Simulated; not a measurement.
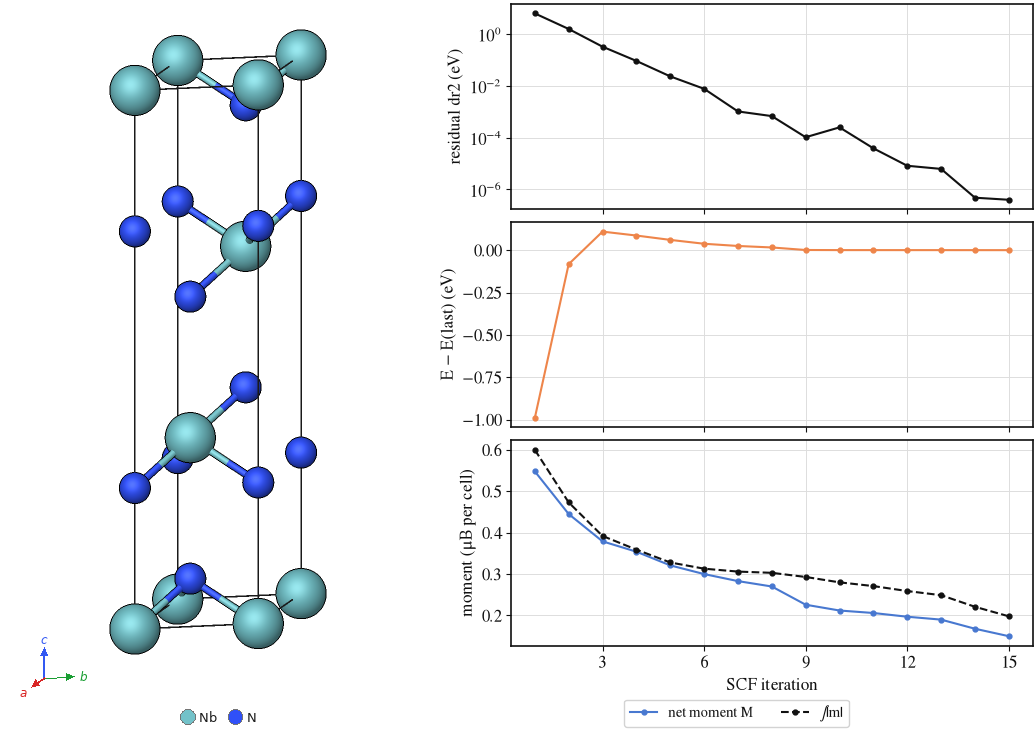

Beside the plot: the structure in its conventional cell.

The plot shows the SCF iterations of a calculation: density residual dr2, Harris–Foulkes energy less its last value, magnetic moments. dr2 is the charge part; the magnetisation has a residual of its own.

NbN2 (3 atoms in the cell), run with an electronic-structure code.

```
crystal:
  lattice:
    - [1.5815327954, 0.9130983852, 4.6868496318]
    - [-1.5815327954, 0.9130983852, 4.6868496318]
    - [0.0, -1.8261967703, 4.6868496318]
  atoms:
    - { symbol: Nb, position: [0.0, 0.0, 0.0], spin: 1.0 }
    - { symbol: "N", position: [0.7382126954, 0.7382126954, 0.7382126954], spin: 1.0 }
    - { symbol: "N", position: [0.2617873046, 0.2617873046, 0.2617873046], spin: -0.5 }
basis:
  ecutwfc: 420
kpoints:
  mp_grid: { grid: [18, 18, 18] }
hamiltonian:
  xc: pbe
  hubbard: { sites: [{ species: Nb, l: d, u_eff: 1.0 }], double_counting: fll }
scf:
  occupations: { method: gaussian, width: 0.1 }
output:
  forces: true
  eigenvalues: true
  stress: true
magnetization:
  spin_polarized: true
```

Command:
```bash
dft run input.yaml --threads 1 --pin off --max-ram 2560MiB --backend cpu --events-out ev --progress --plain --runs-dir out
```

Q: How did this run end?

A: It was still iterating, at step 15, when the time limit ended it. The residual is still falling at the last step (down to 4 × 10⁻⁷). The program keeps the magnetisation out of the quasi-Newton mixer until iteration 7 and then restarts the mixer with it.

Q: What is the residual at the start and at the end?

A: It starts near 6 and ends near 4 × 10⁻⁷ eV.

Q: What happens to the magnetisation?

A: The net moment goes from 0.55 to 0.15 μB per cell, though in an unconverged run this needn't be final.

The run behind this (3 atoms in its input) was stopped at its time limit after 1.7 min of wall time on one thread of Arm Neoverse V1, with a peak memory of 1.1 GiB. The host was shared with other jobs. The program was a development build.
